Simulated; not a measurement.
The Lowdin charge (valence less population) computed for InGaP2 (random alloy of the zinc-blende GaP-InP line, x = 0.5), space group P1.

Method: Kohn-Sham DFT, PBE, PAW (set soft_2), plane waves. Run with cutoff 420 eV, 1×1×1 k-mesh, Fermi-Dirac occupations, smearing width 0.025 eV, threads 4, repeats 1×1×1, PAW set soft 2. One k-point samples the zone, so gaps and level spacings can miss the band edges. The host structure and its lattice constant were typed by rule, without a check against the phase diagram. Only the Γ point is sampled in the main run, in a cell whose shortest periodic width is 11 Å.

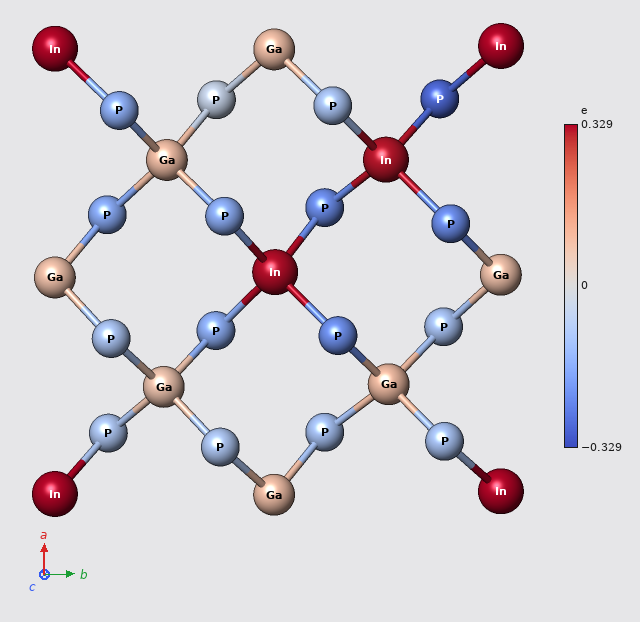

Atoms coloured by Lowdin charge (valence less population). Drawn is a slice 5 Å thick, seen along the normal of the ab plane.

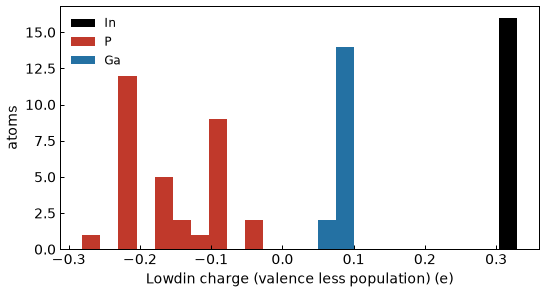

Lowdin charge (valence less population) as a stacked histogram.

Describe the result.

Electrons move towards the most electronegative element, P, which turns negative. Of the Lowdin charge (valence less population) by atom, the largest in size is 0.329 e, on In9; means by element: In 0.321, P -0.158, Ga 0.084.

These charges lack the spilled electrons, 0.022 e an atom on average. Lowdin charge (valence less population) by element, in e:

```csv
element,atoms,mean,spread (r.m.s.),least,largest
In,16,0.321,0.005,0.312,0.329
P,32,-0.158,0.062,-0.281,-0.042
Ga,16,0.084,0.006,0.074,0.093
```

The atoms farthest from the mean of their element:

```csv
atom,"x, y, z (Å)",Lowdin charge (valence less population) (e)
P64,"10.07, 10.05, 7.16",-0.281
P48,"10.08, 4.30, 7.16",-0.042
P12,"1.42, 4.30, 10.05",-0.043
P4,"1.37, 4.21, 4.41",-0.091
P10,"1.50, 1.53, 7.26",-0.092
P50,"7.24, 7.07, 1.56",-0.224
P60,"7.08, 10.12, 10.13",-0.221
P40,"10.16, 4.36, 1.51",-0.096
```

Measured cost of this study's runs, whether or not they are used above (InGaP2, 64 atoms), all on 4 threads of Arm Neoverse V1, shared host:

| run | level | k-mesh | cutoff | wall time |
| --- | --- | --- | --- | --- |
| SCF | PBE | 1×1×1 | 420 eV | 14 s |
| cell relaxation | PBE | 1×1×1 | 420 eV | 65 s |
| SCF and DOS | PBE | 1×1×1 | 420 eV | 24 s |
| SCF and DOS | PBE | 2×2×2 | 420 eV | 4.1 min |
| SCF and DOS | HSE06 | 1×1×1 | 420 eV | 7.8 min |
| SCF and DOS | r2SCAN | 1×1×1 | 500 eV | 67 s |
| SCF and DOS | PBEsol | 1×1×1 | 420 eV | 25 s |

[Logs are printed without paths, hosts, clocks, repeated set-up lines and the standing remarks that a program may print on its own settings, such as how far it seeks lower states.]

[Hosts, paths, dates, database ids (printed as entryN), source tags and the programs' standing remarks are cut or masked in the printed files.]
